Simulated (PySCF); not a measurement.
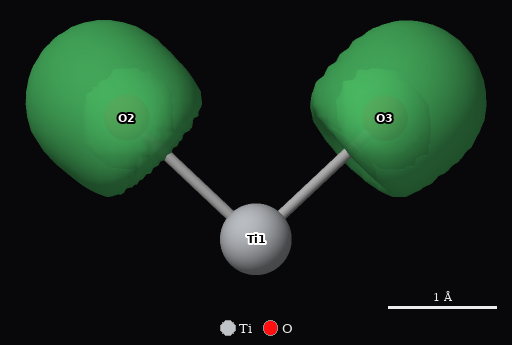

The picture shows: O$_{2}$Ti (charge +1, doublet). Isosurface of the ELF at 0.75 (green), seen across its widest extent. Core shells and regions of very low density are left out.

Geometry: PBE-D3(BJ)/def2-SVP; ⟨S²⟩ = 0.81, above the pure value of 0.75.

Method: DFT single point, gas phase, functional B3LYP (PySCF).

Question: What do the ELF domains correspond to?

Answer: The ELF exceeds this value in two regions wrapped around O (the valence shell of each).

Values along some short contacts:
Ti–O (1.65 Å): the ELF peaks at about 0.85 in the valence shell of O, 0.5 Å from its nucleus, and drops to about 0.35 between the two atoms.

The PySCF run behind this (3 atoms in its input, one SCF iteration) took 17 s of wall time on one thread of Arm Neoverse V1, with a peak memory of 0.33 GiB. The host was shared, so the time is rough.
